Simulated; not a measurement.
# 1 ML Ni on Ta(110), 2 substrate layers: parallel and opposed starts

Does 1 ML Ni on Ta(110), 2 substrate layers prefer parallel or opposed moments?

Calculated with an electronic-structure code; PBE; plane-wave spin-polarised DFT, collinear, PAW, self-consistent single point; PAW set soft_1.

## (1) The starting structure

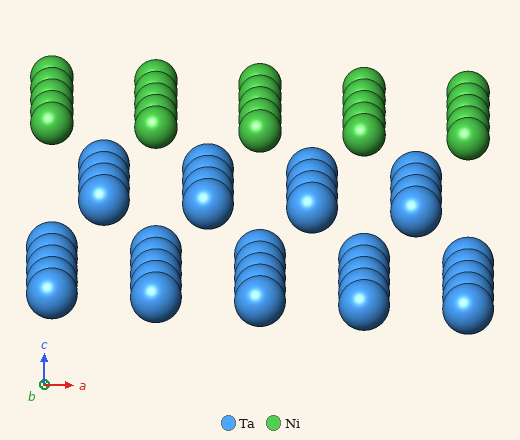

The starting structure, seen nearly edge on (tantalum blue, nickel green). 4×4×1 cells are drawn. Some periodic images of atoms are drawn too.

The cell holds 3 atoms: 2 Ta and 1 Ni. Cell: a = 2.860 Å, b = 2.860 Å, c = 18.433 Å, α = 90.0°, β = 90.0°, γ = 109.5°. pseudomorphic film on the measured substrate lattice, hard-sphere layer spacings, unrelaxed, 14 A of vacuum. Vacuum lies along c.

## (2) Start 1: ferro +

The density is converged from the given moments; the state reached depends on that start.

All moments start parallel, the simplest order.

input.yaml

```yaml
crystal:
  lattice:
    - [1.65128, -2.335263, 0.0]
    - [1.65128, 2.335263, 0.0]
    - [0.0, 0.0, 18.433463]
  atoms:
    - { symbol: Ta, position: [0.0, 0.0, 0.379744] }
    - { symbol: Ta, position: [0.5, 0.5, 0.50643] }
    - { symbol: Ni, position: [0.0, 0.0, 0.620256], spin: 1.0 }
magnetization:
  spin_polarized: true
kpoints:
  mp_grid: { grid: [12, 12, 1] }
hamiltonian:
  xc: pbe
  pseudopotentials: { kind: paw, paw: { folder: soft_1 } }
scf:
  occupations: { method: fermi_dirac, width: 0.1 }
  lower_state_search: "off"
checkpoint:
  write: ground.run
  compress: false
  write_wavefunctions: false
  write_every: 100000
```

The run is started by

```console
$ dft run input.yaml --threads 4 --pin off --max-ram 8192MiB --backend cpu --events-out ev --progress --plain --runs-dir out
```

Numbers of over 12 decimals in the logs are rounded to 6 here.

The log of the run:

```text
Engine: dft, aarch64-unknown-linux-gnu
Pseudopotentials: kind: paw
Pseudopotential: Ta, paw, valence charge 13, recommended cutoff 420 eV (normal), soft_1/Ta.paw
Pseudopotential: Ni, paw, valence charge 18, recommended cutoff 420 eV (normal), soft_1/Ni.paw
Functional definition: PBE
  parameter kappa = 0.804
  parameter beta = 0.066725
  exchange = pbe_x(kappa = kappa, mu = beta*pi^2/3)
  correlation = pbe_c(beta = beta)
Crystal: 3 atoms, lattice volume = 142.165 Å³
Basis set: ecut = 420 eV, 2779 PW (Γ)
Bands: 27, of which v1, the nominal top of the filled ones, is band 22 counted from 1 (21 counted from 0)
Symmetry: 4 space group operations
Space group: Cmm2 (ITA 35), of the structure as read, at distance tolerance 5.2e-5 Å
Magnetic group: BNS 35.165 (UNI 263), of the structure as read, at distance tolerance 5.2e-5 Å
k-points: 43 of 144
Non-local potential: Ta, projectors of the file, l = 0: 3, l = 1: 2, l = 2: 2, l = 3: 1
Non-local potential: Ni, projectors of the file, l = 0: 3, l = 1: 2, l = 2: 3, l = 3: 1
PAW form: soft (Blöchl's): semilocal exchange-correlation on the pseudo side does not see the compensation charge
PAW one-centre angular grid: Ta, 590 points (default); XC on 64 Gauss nodes
PAW one-centre angular grid: Ni, 590 points (default); XC on 64 Gauss nodes
Initial density: superposition of atomic densities (neutral atoms: chi_scale 0, normalization atom)
Starting moments: Σ|m| = 1 μB on 1 of 3 sites
Initial wavefunctions: pseudopotential atomic-orbital guess
Functional: x = pbe(κ = 0.804, μ = 0.219515), c = pbe(β = 0.066725)
SCF iter   1: F=—  HF=-25706.572031 eV  |F-HF|=—  |Δ(HF+E_count)|=         —  Δρ=8.38e-2 (↑2.52e-2 ↓8.38e-2)  dr2=3.43e1  dr2_m=1.35e0  M=0.159 μB ∫|m|=0.213 μB  β_m=0.30  ethr=3.10e-3  ⟨swp⟩=7.3  Hψ=10963  notcnv=0
preconditioner: auto → LDOS  [metal: Δε(μ)=0.010 eV  Ē_g=4.731 eV  σ=0.100 eV  W_gap=0.02  n_scr=12 (ndim 8)  ℏωp=13.9 eV  f_vac=0.544  D(μ)=3.35/eV (n_scr^D=12)]
spin=Collinear: LDOS preconditioning applied to the charge; magnetization (m = ρ↑ − ρ↓) channel mixes plain (no charge-response kernel on spin).
SCF iter   2: F=—  HF=-25704.604378 eV  |F-HF|=—  |Δ(HF+E_count)|=    1.97e0  Δρ=2.36e-2 (↑1.74e-2 ↓2.36e-2)  dr2=8.25e0  dr2_m=3.59e-1  M=0.270 μB ∫|m|=0.348 μB  β_m=0.30  ethr=3.10e-3  ⟨swp⟩=2.6  Hψ=5286  notcnv=0
SCF iter   3: F=—  HF=-25704.130762 eV  |F-HF|=—  |Δ(HF+E_count)|=   4.74e-1  Δρ=1.35e-2 (↑1.20e-2 ↓1.35e-2)  dr2=1.31e0  dr2_m=1.57e-1  M=0.271 μB ∫|m|=0.367 μB  β_m=0.30  ethr=3.10e-3  ⟨swp⟩=2.7  Hψ=3931  notcnv=0
SCF iter   4: F=—  HF=-25704.075581 eV  |F-HF|=—  |Δ(HF+E_count)|=   5.52e-2  Δρ=1.05e-2 (↑1.05e-2 ↓4.81e-3)  dr2=1.32e-1  dr2_m=5.61e-2  M=0.293 μB ∫|m|=0.398 μB  β_m=0.30  ethr=2.97e-3  ⟨swp⟩=2.1  Hψ=2765  notcnv=0
SCF iter   5: F=—  HF=-25704.091567 eV  |F-HF|=—  |Δ(HF+E_count)|=   1.60e-2  Δρ=8.35e-3 (↑6.17e-3 ↓8.35e-3)  dr2=2.91e-2  dr2_m=6.42e-2  M=0.236 μB ∫|m|=0.341 μB  β_m=0.30  ethr=2.99e-4  ⟨swp⟩=2.1  Hψ=3428  notcnv=0
SCF iter   6: F=—  HF=-25704.100592 eV  |F-HF|=—  |Δ(HF+E_count)|=   9.02e-3  Δρ=8.60e-3 (↑8.60e-3 ↓1.55e-3)  dr2=1.59e-1  dr2_m=2.99e-2  M=0.242 μB ∫|m|=0.346 μB  β_m=0.30  ethr=6.62e-5  ⟨swp⟩=2.0  Hψ=3636  notcnv=0
SCF iter   7: F=—  HF=-25704.099980 eV  |F-HF|=—  |Δ(HF+E_count)|=   6.12e-4  Δρ=5.32e-3 (↑5.32e-3 ↓5.30e-3)  dr2=5.75e-4  dr2_m=3.66e-2  M=0.197 μB ∫|m|=0.299 μB  β_m=0.30  ethr=6.62e-5  ⟨swp⟩=1.5  Hψ=2523  notcnv=0
SCF iter   8: F=—  HF=-25704.102813 eV  |F-HF|=—  |Δ(HF+E_count)|=   2.83e-3  Δρ=5.62e-3 (↑4.13e-3 ↓5.62e-3)  dr2=5.68e-3  dr2_m=3.09e-2  M=0.173 μB ∫|m|=0.271 μB  β_m=0.30  ethr=1.31e-6  ⟨swp⟩=2.5  Hψ=3851  notcnv=0
Mixer restart at iter 8: flushing history
spin-set hold released at iteration 8 (site moments contracting): the magnetisation degrees of freedom join the quasi-Newton model from the next iteration; the mixer history was flushed
SCF iter   9: F=—  HF=-25704.104901 eV  |F-HF|=—  |Δ(HF+E_count)|=   2.09e-3  Δρ=5.02e-3 (↑3.61e-3 ↓5.02e-3)  dr2=7.11e-3  dr2_m=2.42e-2  M=0.155 μB ∫|m|=0.248 μB  β_m=0.31  ethr=1.31e-6  ⟨swp⟩=1.6  Hψ=2653  notcnv=0
[...]
SCF iter  14: F=—  HF=-25704.112111 eV  |F-HF|=—  |Δ(HF+E_count)|=   1.76e-5  Δρ=7.40e-5 (↑3.84e-5 ↓7.40e-5)  dr2=8.81e-6  dr2_m=2.35e-6  M=0.001 μB ∫|m|=0.006 μB  β_m=0.77  ethr=1.31e-6  ⟨swp⟩=2.0  Hψ=3005  notcnv=0
SCF iter  15: F=—  HF=-25704.112116 eV  |F-HF|=—  |Δ(HF+E_count)|=   4.81e-6  Δρ=3.90e-5 (↑3.90e-5 ↓3.32e-5)  dr2=1.08e-5  dr2_m=5.77e-8  M=-0.000 μB ∫|m|=0.001 μB  β_m=0.68  ethr=2.00e-8  ⟨swp⟩=3.0  Hψ=4933  notcnv=0
SCF iter  16: F=—  HF=-25704.112117 eV  |F-HF|=—  |Δ(HF+E_count)|=   1.05e-6  Δρ=1.28e-5 (↑1.18e-5 ↓1.28e-5)  dr2=1.05e-6  dr2_m=2.08e-8  M=-0.000 μB ∫|m|=0.001 μB  β_m=0.78  ethr=2.00e-8  ⟨swp⟩=1.3  Hψ=2370  notcnv=0
iter 17 did not close the SCF: its close was put off for a magnetic moment that had not settled (scf_convergence_deferred on its scf_iter line)
SCF iter  17: F=-25704.112118 eV  HF=-25704.112118 eV  |F-HF|=6.91e-10  |Δ(HF+E_count)|=   1.01e-6  Δρ=2.16e-6 (↑2.16e-6 ↓2.12e-6)  dr2=8.50e-9  dr2_m=4.58e-9  M=-0.000 μB ∫|m|=0.000 μB  β_m=0.80  ethr=2.27e-10  ⟨swp⟩=2.0  Hψ=5874  notcnv=0
iter 18 did not close the SCF: its close was put off for a magnetic moment that had not settled (scf_convergence_deferred on its scf_iter line)
SCF iter  18: F=-25704.112118 eV  HF=-25704.112118 eV  |F-HF|=1.82e-9  |Δ(HF+E_count)|=   6.20e-9  Δρ=1.36e-6 (↑1.36e-6 ↓1.24e-6)  dr2=7.05e-9  dr2_m=8.61e-10  M=-0.000 μB ∫|m|=0.000 μB  β_m=0.90  ethr=1.93e-11  ⟨swp⟩=1.0  Hψ=7759  notcnv=0
iter 19 did not close the SCF: its close was put off for a magnetic moment that had not settled (scf_convergence_deferred on its scf_iter line)
SCF iter  19: F=-25704.112118 eV  HF=-25704.112118 eV  |F-HF|=4.84e-9  |Δ(HF+E_count)|=   5.88e-9  Δρ=1.10e-6 (↑1.07e-6 ↓1.10e-6)  dr2=5.40e-9  dr2_m=1.99e-10  M=-0.000 μB ∫|m|=0.000 μB  β_m=0.82  ethr=1.60e-11  ⟨swp⟩=1.0  Hψ=5547  notcnv=0
SCF iter  20: F=-25704.112118 eV  HF=-25704.112118 eV  |F-HF|=2.40e-10  |Δ(HF+E_count)|=  5.17e-10  Δρ=2.20e-7 (↑1.71e-7 ↓2.20e-7)  dr2=3.12e-10  dr2_m=3.03e-11  M=-0.000 μB ∫|m|=0.000 μB  ethr=1.23e-11  ⟨swp⟩=1.0  Hψ=5661  notcnv=0
WARN: the starting moments were not kept: the SCF closed with an absolute magnetisation of 2.4e-5 μB, where they sum to 1 μB in size (1 site). That is at most 0.1 of that sum. Measured as dr2_m measures the in/out step, that magnetisation stands 6.7e-11 eV from none, at or under the dr2_threshold of 1.0e-7 eV: it is no larger than a step whose dr2_m would equal this threshold. The system may hold no moment; this SCF  [...]
SCF 1 converged in 20 iterations: F = -25704.112118 eV  dr2 = 3.12e-10
  greatest PAW one-centre occupation: 1.001 electrons in one spin orbital (limit 2), on the Ni atom at site 2 (counted from 0), in its partial waves of l = 1
SCF converged after 20 iterations
Magnetization: -0.0000 μB (22.0000 up, 22.0000 down)
Absolute magnetization: 0.0000 μB (∫|ρ↑−ρ↓|, with the PAW one-centre terms)
Spin contamination: 0.0000 ħ² per cell (⟨S²⟩ above its minimum at these occupations)
Per-site moments (μB) at R_I (Å): [(-1.0249470397108343e-5, 1.179791), (-1.1815438362007083e-6, 1.101398), (1.577200722385746e-6, 1.101398)]
Free energy (F): -25704.112118 eV
Harris-Foulkes:  -25704.112118 eV  (|F-HF|=2.40e-10)
Internal energy: -25703.985865 eV  (E = F + TS)
E sigma→0 (E₀):  -25704.048991 eV
Entropy (-TS):   -0.126254 eV (-42.085 meV/atom)
Fermi energy:    3.260638 eV
--- Per-component energies (eV) ---
  E_band       = -1155.463272
  E_kinetic    = 1118.428933
  E_local      = -34094.152901  (includes V_loc(G=0)·N_el)
  E_nonlocal   = -136.268524
  E_hartree    = 16687.454007
  E_xc         = -749.539810
  E_vxc        = -604.992799  (∫ρ·V_xc dr)
  E_paw        = -18270.308317  (= ΣΔE_a)
  E_vpaw       = -813.385391  (= ΣTr[D̂ρ^β])
  E_aug_tail   = 0.001096  (compensation charges beyond the density's cutoff)
  E_ewald      = 9740.399650
  E_smearing   = -0.126254  (= −TS)
  E_closure    = -0.000000  (closes the sum)
  Σ components = -25704.112118   (vs F -25704.112118, Δ=0.00e0)
```

Elapsed: 15 s, on 4 threads of Arm Neoverse V1, shared host; peak memory 0.53 GiB; 59 s of CPU time.

Reading the cycles: dr2 is the Hartree energy of the density residual (eV), the measure of convergence; HF is the Harris–Foulkes estimate of the energy, which meets the free energy F at convergence.

The site moment vanishes on all atoms.

The run ends non-magnetic by the rule used here (no moment over 0.15 μB; the largest is 0.000).

## (3) Order 2, typed as antiferro q=(1/2,1/2,0) +−

Wavevectors q are in fractions of the reciprocal vectors of the first cell as typed.

Opposed moments come next; the k mesh has the same density, so that energies compare.

This order needs a doubled cell of 6 atoms.

input.yaml, the sections that differ from step 2:

```yaml
crystal:
  lattice:
    - [3.30256, -4.670526, 0.0]
    - [3.30256, 0.0, 0.0]
    - [0.0, 0.0, 18.433463]
  atoms:
    - { symbol: Ta, position: [0.0, 0.0, 0.379744] }
    - { symbol: Ta, position: [0.5, 0.0, 0.379744] }
    - { symbol: Ta, position: [0.0, 0.5, 0.50643] }
    - { symbol: Ta, position: [0.5, 0.5, 0.50643] }
    - { symbol: Ni, position: [0.0, 0.0, 0.620256], spin: 1.0 }
    - { symbol: Ni, position: [0.5, 0.0, 0.620256], spin: -1.0 }
kpoints:
  mp_grid: { grid: [6, 12, 1] }
# magnetization, hamiltonian, scf, checkpoint: as in step 2
```

The log of the run:

```text
[...]
Crystal: 6 atoms, lattice volume = 284.330 Å³
Basis set: ecut = 420 eV, 5585 PW (Γ)
Bands: 54, of which v1, the nominal top of the filled ones, is band 44 counted from 1 (43 counted from 0)
[... 1 set-up line as in the run before ...]
[...]
k-points: 25 of 72
[...]
Starting moments: Σ|m| = 2 μB on 2 of 6 sites
Starting magnetic order: antiferromagnet; a translation exchanges its spin sublattices: spin-degenerate at every k-point
[...]
SCF iter   1: F=—  HF=-51413.153034 eV  |F-HF|=—  |Δ(HF+E_count)|=         —  Δρ=6.17e-2 (↑6.17e-2 ↓6.17e-2)  dr2=6.80e1  dr2_m=2.64e0  M=0.000 μB ∫|m|=0.394 μB  β_m=0.30  ethr=3.10e-3  ⟨swp⟩=8.0  Hψ=5835  notcnv=0  defer=1
[...]
SCF iter  19: F=-51408.224243 eV  HF=-51408.224243 eV  |F-HF|=5.53e-10  |Δ(HF+E_count)|=  6.55e-10  Δρ=2.71e-7 (↑2.71e-7 ↓2.70e-7)  dr2=5.34e-10  dr2_m=2.83e-11  M=0.000 μB ∫|m|=0.000 μB  ethr=1.00e-12  ⟨swp⟩=1.2  Hψ=4206  notcnv=0
[...]
SCF 1 converged in 19 iterations: F = -51408.224243 eV  dr2 = 5.34e-10
[...]
SCF converged after 19 iterations
Magnetization: 0.0000 μB (44.0000 up, 44.0000 down)
Absolute magnetization: 0.0000 μB (∫|ρ↑−ρ↓|, with the PAW one-centre terms)
[...]
Per-site moments (μB) at R_I (Å): [(-3.936383477083757e-6, 1.179791), (3.9363834770837565e-6, 1.179791), (5.432063064994129e-7, 1.101398), (-5.432063064994133e-7, 1.101398), (-7.827660953996981e-6, 1.101398), (7.827660953996981e-6, 1.101398)]
Free energy (F): -51408.224243 eV
[...]
Internal energy: -51407.971736 eV  (E = F + TS)
E sigma→0 (E₀):  -51408.097989 eV
Entropy (-TS):   -0.252508 eV (-42.085 meV/atom)
Fermi energy:    3.260640 eV
[...]
```

It took 16 s on 4 threads; peak memory 0.87 GiB; 63 s of CPU time.

The site moment vanishes on all atoms.

The run ends non-magnetic by the rule used here (no moment over 0.15 μB; the largest is 0.000).

## (4) What came out

```json
{"lowest state found": "non-magnetic", "starts that kept a moment": "0 of 2"}
```

What this shows: None of the 2 starts keeps a moment, so these runs find no magnetism at this level; orders in larger cells may still exist. The runs' energies spread over 0.0011 meV an atom.

**Limits.** Only free energies at a smearing of 0.1 eV are compared; with states at the Fermi level the differences shift at zero width. Only 1 distinct end states were reached, which is no proof of the ground state: further patterns and wavevectors are not in the ranking. The program's own search for lower states was off in the run that this rests on.

[Logs and program files are shortened in this print: banners, set-up blocks, solver, clock and traceback lines can be left out without a mark of their own.]

[Logs are printed without paths, hosts, clocks, repeated set-up lines and the standing remarks that a program may print on its own settings, such as how far it seeks lower states.]

[Hosts, paths, dates, database ids (printed as entryN), source tags and the programs' standing remarks are cut or masked in the printed files.]

[Where a cell is said to come from a database of computed structures, the database is the Materials Project.]
